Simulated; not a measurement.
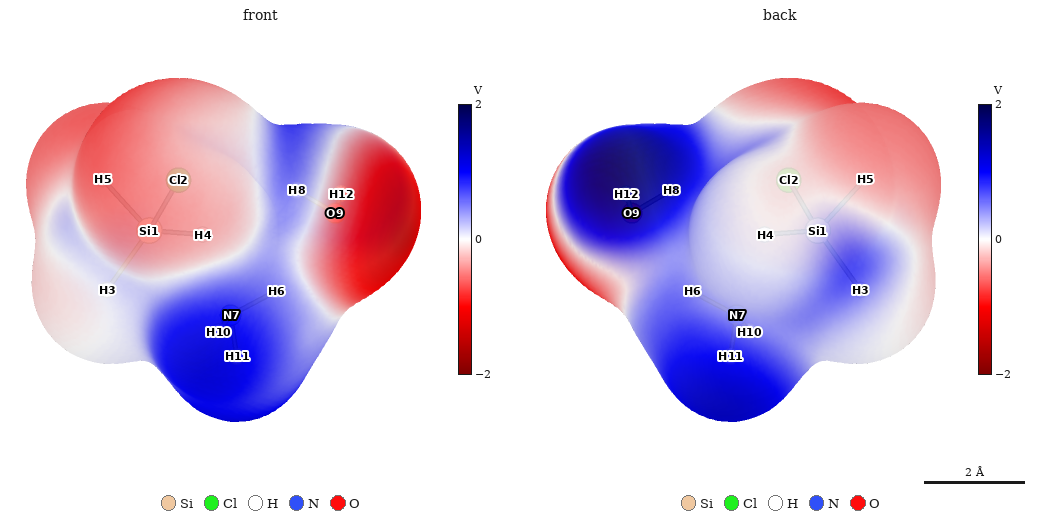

ClH3Si···NH3···H2O. The molecular electrostatic potential painted on the density surface at 0.001 e/bohr³, seen from the front and from behind; red is negative and blue positive.

Method: RKS B3LYP-D4/def2-SVP.

```yaml
atoms:
  - { symbol: Si, position_ang: [0.2331, 0.1203, -1.6355] }
  - { symbol: Cl, position_ang: [1.6228, -1.0745, -0.5535] }
  - { symbol: H, position_ang: [0.6586, 1.5219, -1.8672] }
  - { symbol: H, position_ang: [-1.1867, -0.1272, -1.2748] }
  - { symbol: H, position_ang: [0.3854, -0.5383, -2.9780] }
  - { symbol: H, position_ang: [-0.3188, 0.4203, 1.2912] }
  - { symbol: N, position_ang: [-0.0092, 1.1720, 0.6604] }
  - { symbol: H, position_ang: [0.2318, -1.6493, 1.3021] }
  - { symbol: O, position_ang: [-0.5191, -1.4625, 1.8923] }
  - { symbol: H, position_ang: [0.8678, 1.5385, 1.0341] }
  - { symbol: H, position_ang: [-0.6941, 1.9286, 0.7055] }
  - { symbol: H, position_ang: [-1.2716, -1.8500, 1.4232] }
```

Where is the surface potential most negative and most positive?

Answer. The most negative region (about −1.4 V, or −32 kcal/mol for a unit charge) lies over O9, the most positive (about +1.8 V, or +42 kcal/mol for a unit charge) over H12. O9 is a likely acceptor of a hydrogen bond.

Timing: the B3LYP-D4/def2-SVP relaxation behind this (12 atoms in its input) took 50 s on 2 threads of Intel Xeon Platinum 8488C (Sapphire Rapids), with a peak memory of 0.24 GiB. Launch command: `dft run input.yaml --threads 2 --pin off --max-ram 3072MiB --backend cpu --events-out ev --progress --plain --runs-dir out`. The host was shared with other jobs. The program was a development build.
